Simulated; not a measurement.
## Electronic structure of C3H9As (SMILES CCC[AsH2]) in real space

Input

```
crystal:
  periodic: [false, false, false]
  atoms:
    - {symbol: C, position_ang: [-0.963326, 1.270950, -0.827103]}
    - {symbol: C, position_ang: [-0.439741, 0.275383, 0.196589]}
    - {symbol: C, position_ang: [0.766734, -0.496804, -0.304239]}
    - {symbol: As, position_ang: [1.534496, -1.824733, 0.939682]}
    - {symbol: H, position_ang: [-1.266149, 0.766152, -1.748673]}
    - {symbol: H, position_ang: [-1.830273, 1.815518, -0.445333]}
    - {symbol: H, position_ang: [-0.197307, 2.005819, -1.089792]}
    - {symbol: H, position_ang: [-1.233256, -0.429034, 0.467038]}
    - {symbol: H, position_ang: [-0.175138, 0.799672, 1.120785]}
    - {symbol: H, position_ang: [1.585201, 0.183005, -0.561235]}
    - {symbol: H, position_ang: [0.525092, -1.046914, -1.219165]}
    - {symbol: H, position_ang: [0.196962, -2.446804, 1.328256]}
    - {symbol: H, position_ang: [1.517204, -0.906910, 2.157990]}
basis:
  gaussian: {orbitals: def2-TZVPP}
hamiltonian: {xc: pbe0, dispersion: d4}
output: {orbitals: {seedname: orbitals}}
```

Launched as:

```sh
dft run in.yaml --threads 4 --pin off --events-out ev --progress --plain --max-ram 10444MiB
```

Geometry: PBE0-D4/def2-TZVP.

Computed with RKS PBE0-D4/def2-TZVPP.

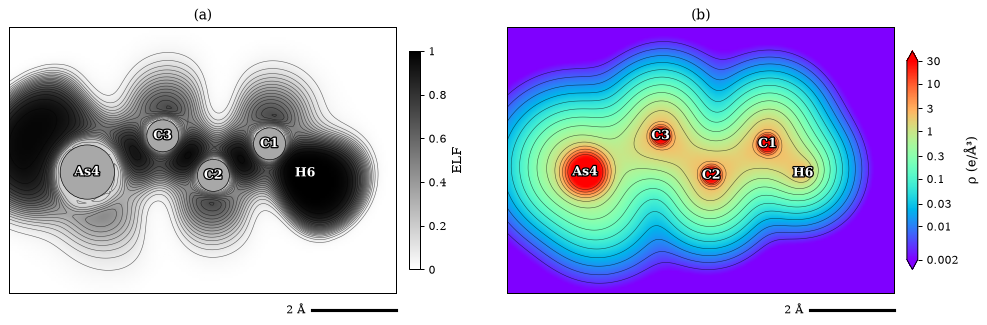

Figure 1. (a) ELF; (b) electron density on the plane of atoms C1, C2 and C3. Grey discs cover the atomic cores in the ELF map.

Q: Read the bonding off the picture.

A: The plane passes through C, As and H nuclei.
C–C (1.52 Å): the density is about 1.7 e/Å³ at the midpoint; the ELF peaks at about 0.95 between the atoms; a shared electron pair.
C–As (1.97 Å): ρ is about 0.92 e/Å³ halfway; the ELF peaks at about 0.90 between the atoms, as expected for localised, covalent bonding.
C–H (1.09 Å): ρ is about 2 e/Å³ halfway; the ELF climbs to about 1 towards the hydrogen, as it does in any bond to H; an ordinary covalent bond to hydrogen.

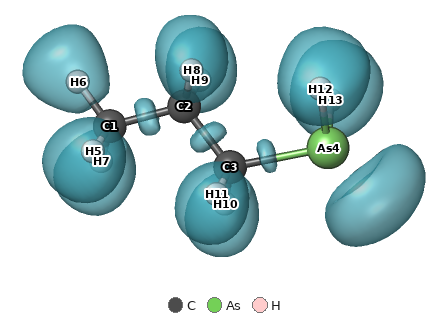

Figure 2. Isosurface of the electron localisation function at 0.85 (cyan), seen across its widest extent. Only the valence region is drawn (cores and ρ < 0.01 e/Å³ removed).

Q: Where are the electrons localised?

A: At this value the surface marks out one region between bonded As–C atoms (shared pairs), two regions between bonded C–C atoms (shared pairs), nine regions around hydrogen nuclei and one lobe on As, pointing away from the bonds (lone pairs).

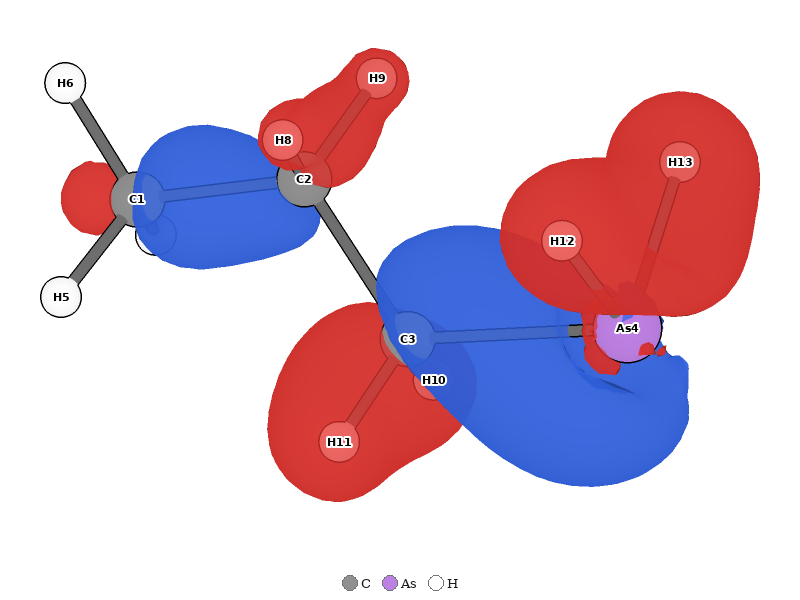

Figure 3. The HOMO−1 at ±0.15 Å⁻³ᐟ² (blue and red are the two phases), seen at a tilt.

Q: What is the character of this orbital?

A: By Hirshfeld shares it lies mainly on As4 (about 35 %), C3 (about 25 %), C2 (about 5 %), H12 (about 5 %) and H13 (about 5 %). Its energy is −8.95 eV.

The PBE0-D4/def2-TZVPP single point behind this (13 atoms in its input) took 1.2 s (wall time) on 4 threads of AMD EPYC 9R45. The host was shared, and the program was a development build.
